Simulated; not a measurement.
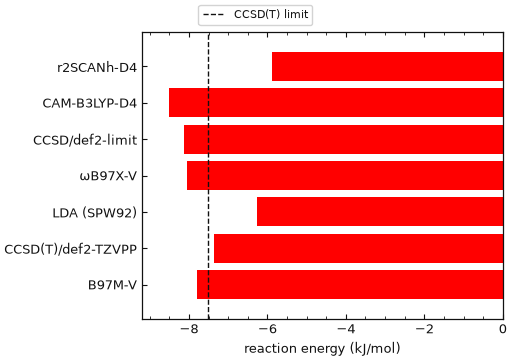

Electronic reaction energy of CH₅AlBrN ([NH2][AlH][CH2]Br) + CH₆Si (C[SiH3]) → CH₈AlNSi ([NH2][AlH][CH2][SiH3]) + CH₃Br (CBr) (SMILES in brackets) at several levels (functionals in def2-TZVPP unless a basis is named), isolated molecules at PBE0-D4 triple-zeta geometries, minima by their frequencies, no zero-point or thermal terms. The line is frozen-core CCSD(T) at the basis limit (MP2 extrapolated from triple and quadruple zeta, plus CCSD(T) less MP2 in a smaller set). The distance of CCSD(T)/def2-TZVPP to the limit includes basis error.

Question: What range do the values span, the line included?

Answer: From −8.5 kJ/mol (CAM-B3LYP-D4) to −5.9 kJ/mol (r2SCANh-D4).

Question: Which level comes closest to the line (CCSD(T) limit), and which misses most?

Answer: Closest CCSD(T)/def2-TZVPP (−7.4 kJ/mol), against −7.5 kJ/mol; farthest r2SCANh-D4 (−5.9 kJ/mol).

Known limits of this run: no scalar relativity up to krypton; outer-core shells are correlated without core-valence functions, which makes the correlated values less sure; one conformer of each flexible molecule.
